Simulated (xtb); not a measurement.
Run report: BH2F (charge −1), energy and gradient calculation

System: BH2F, charge −1, multiplicity 2.
Method: GFN1-xTB (xtb 6.7.1 later snapshot).

The geometry comes from this level: GFN2-xTB.

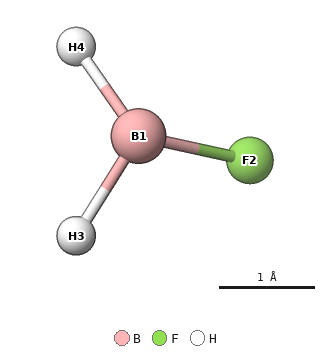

Figure 1. The structure as given in the input (ball-and-stick view, seen at a tilt; atoms are numbered from 1 in the order of the input).

The input (geom.xyz)
```
4

B     -0.08634     0.30443     0.10238
F      1.03191    -0.46882     0.73296
H     -1.14034    -0.33367     0.25619
H      0.19476     0.49806    -1.09152
```

File input.inp
```
$chrg -1
$spin 1
$end
```

Machine: 1 thread of Arm Neoverse V2, 24 GiB of memory available, shared host.

Launched with:
```bash
xtb --gfn 1 --grad --json --input input.inp -- geom.xyz > run.log 2> xtb.err
```

What the program printed
```
* xtb version 6.7.1
   ID    Z sym.   atoms
    1    5 B      1
    2    9 F      2
    3    1 H      3, 4

           -------------------------------------------------
          |                Calculation Setup                |
           -------------------------------------------------

          program call               : xtb --gfn 1 --grad --json --input input.inp -- geom.xyz
          coordinate file            : geom.xyz
          omp threads                :                     1

           -------------------------------------------------
          |                 G F N 1 - x T B                 |
           -------------------------------------------------

      * Hamiltonian:
        H0-scaling (s, p, d)           1.850000    2.250000    2.000000
        zeta-weighting                 0.000000
      * Dispersion:
        s8                             2.400000
        a1                             0.630000
        a2                             5.000000
        s9                             0.000000
      * Repulsion:
        kExp                           1.500000
        rExp                           1.000000
      * Coulomb:
        alpha                          2.000000
        third order                    atomic
        anisotropic                    false
      * Halogen bond correction:
        rad-scale                      1.300000
        damping                        0.440000

          ...................................................
          :                      SETUP                      :
          :.................................................:
          :  # basis functions                  12          :
          :  # atomic orbitals                  12          :
          :  # shells                            8          :
          :  # electrons                        13          :
          :  # halogen bonds                     0          :
          :  max. iterations                   250          :
          :  Hamiltonian                  GFN1-xTB          :
          :  restarted?                      false          :
          :  GBSA solvation                  false          :
          :  PC potential                    false          :
          :  electronic temp.          300.0000000     K    :
          :  accuracy                    1.0000000          :
          :  -> integral cutoff          0.2500000E+02      :
          :  -> integral neglect         0.1000000E-07      :
          :  -> SCF convergence          0.1000000E-05 Eh   :
          :  -> wf. convergence          0.2000000E-04 e    :
          :  Broyden damping             0.4000000          :
          :  net charge                         -1          :
          :  unpaired electrons                  1          :
          ...................................................

 iter      E             dE          RMSdq      gap      omega  full diag
   1     -7.7544743 -0.775447E+01  0.832E+00    5.13       0.0  T
   2     -7.7615758 -0.710153E-02  0.487E+00    5.37       1.0  T
   3     -7.7617551 -0.179340E-03  0.359E-01    5.57       1.0  T
   4     -7.7618841 -0.128995E-03  0.648E-02    5.53       1.0  T
   5     -7.7618907 -0.659739E-05  0.127E-02    5.51       3.9  T
   6     -7.7618910 -0.277963E-06  0.203E-03    5.51      24.6  T
   7     -7.7618910 -0.180142E-08  0.536E-04    5.51      93.3  T
   8     -7.7618910 -0.138737E-09  0.197E-05    5.51    2534.4  T
   9     -7.7618910 -0.171418E-12  0.147E-08    5.51  100000.0  T

   *** convergence criteria satisfied after 9 iterations ***

         #    Occupation            Energy/Eh            Energy/eV
      -------------------------------------------------------------
         1        2.0000           -0.4962069             -13.5025
         2        2.0000           -0.2728575              -7.4248
         3        2.0000           -0.2240889              -6.0978
         4        2.0000           -0.2207774              -6.0077
         5        2.0000           -0.2060718              -5.6075
         6        2.0000           -0.1543521              -4.2001
         7        1.0000           -0.0004049              -0.0110 (HOMO)
         8                          0.2021888               5.5018 (LUMO)
         9                          0.2191915               5.9645
        10                          0.3019666               8.2169
        11                          0.4893716              13.3165
        12                          0.5385264              14.6540
      -------------------------------------------------------------
                  HL-Gap            0.2025937 Eh            5.5129 eV
             Fermi-level            0.0117567 Eh            0.3199 eV

 SCC (total)                   0 d,  0 h,  0 min,  0.001 sec
 SCC setup                      ...        0 min,  0.000 sec (  3.989%)
 Dispersion                     ...        0 min,  0.000 sec (  2.101%)
 classical contributions        ...        0 min,  0.000 sec (  0.352%)
 integral evaluation            ...        0 min,  0.000 sec ( 16.586%)
 iterations                     ...        0 min,  0.001 sec ( 47.761%)
 molecular gradient             ...        0 min,  0.000 sec ( 22.499%)
 printout                       ...        0 min,  0.000 sec (  6.048%)

         :::::::::::::::::::::::::::::::::::::::::::::::::::::
         ::                     SUMMARY                     ::
         :::::::::::::::::::::::::::::::::::::::::::::::::::::
         :: total energy              -7.742276863513 Eh    ::
         :: gradient norm              0.008788907224 Eh/a0 ::
         :: HOMO-LUMO gap              5.512856144466 eV    ::
         ::.................................................::
         :: SCC energy                -7.761890999882 Eh    ::
         :: -> electrostatic           0.177382209186 Eh    ::
         :: repulsion energy           0.019964482462 Eh    ::
         :: dispersion energy         -0.000350346093 Eh    ::
         :: halogen bond corr.         0.000000000000 Eh    ::
         :: add. restraining           0.000000000000 Eh    ::
         :: total charge              -1.000000000000 e     ::
         :::::::::::::::::::::::::::::::::::::::::::::::::::::

           -------------------------------------------------
          |                Property Printout                |
           -------------------------------------------------

    * Orbital Energies and Occupations

         #    Occupation            Energy/Eh            Energy/eV
      -------------------------------------------------------------
         1        2.0000           -0.4962069             -13.5025
         2        2.0000           -0.2728575              -7.4248
         3        2.0000           -0.2240889              -6.0978
         4        2.0000           -0.2207774              -6.0077
         5        2.0000           -0.2060718              -5.6075
         6        2.0000           -0.1543521              -4.2001
         7        1.0000           -0.0004049              -0.0110 (HOMO)
         8                          0.2021888               5.5018 (LUMO)
         9                          0.2191915               5.9645
        10                          0.3019666               8.2169
        11                          0.4893716              13.3165
        12                          0.5385264              14.6540
      -------------------------------------------------------------
                  HL-Gap            0.2025937 Eh            5.5129 eV
             Fermi-level            0.0117567 Eh            0.3199 eV

  Mulliken/CM5 charges         n(s)   n(p)   n(d)
     1     -0.12651 -0.33864   1.053  2.073  0.000
     2     -0.46758 -0.43829   1.861  5.607  0.000
     3     -0.20294 -0.11152   1.203  0.000  0.000
     4     -0.20296 -0.11155   1.203  0.000  0.000

Wiberg/Mayer (AO) data.
largest (>0.10) Wiberg bond orders for each atom

 ---------------------------------------------------------------------------
     #   Z sym  total        # sym  WBO       # sym  WBO       # sym  WBO
 ---------------------------------------------------------------------------
     1   5      2.731 --     3      0.958     4      0.958     2      0.816
     2   9      0.861 --     1      0.816
     3   1      0.994 --     1      0.958
     4   1      0.994 --     1      0.958
 ---------------------------------------------------------------------------

Topologies differ in total number of bonds
Writing topology from bond orders to xtbtopo.mol

 dipole moment from electron density (au)
     X       Y       Z
  -0.4859  -0.0070  -0.4856  total (Debye):    1.746

           -------------------------------------------------
          | TOTAL ENERGY               -7.742276863513 Eh   |
          | GRADIENT NORM               0.008788907224 Eh/α |
          | HOMO-LUMO GAP               5.512856144466 eV   |
           -------------------------------------------------

------------------------------------------------------------------------
------------------------------------------------------------------------
 total:
 *  cpu-time:     0 d,  0 h,  0 min,  0.005 sec
 * ratio c/w:     1.000 speedup
 SCF:
 *  cpu-time:     0 d,  0 h,  0 min,  0.001 sec
 * ratio c/w:     0.999 speedup
```

Standard error
```
normal termination of xtb
```

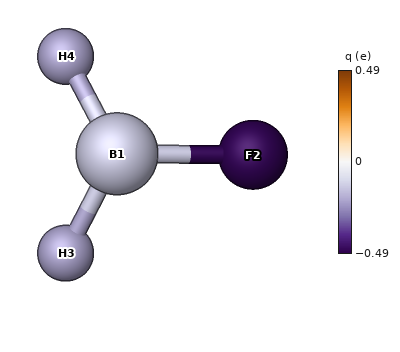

Figure 2. Mulliken charges, as the colour of each atom (ball-and-stick view, seen on its broad side; atoms are numbered from 1 in the order of the input). By element: B −0.13, F −0.47 and H −0.20 e.

Key numbers

| quantity | value |
| --- | --- |
| outcome | converged |
| electrons treated | 13 |
| total energy | −7.742277 hartree |
| dispersion energy | −0.000350 hartree |
| basis functions | 12 |
| largest force | 0.381 eV/Å |
| peak memory | 0.076 GiB |
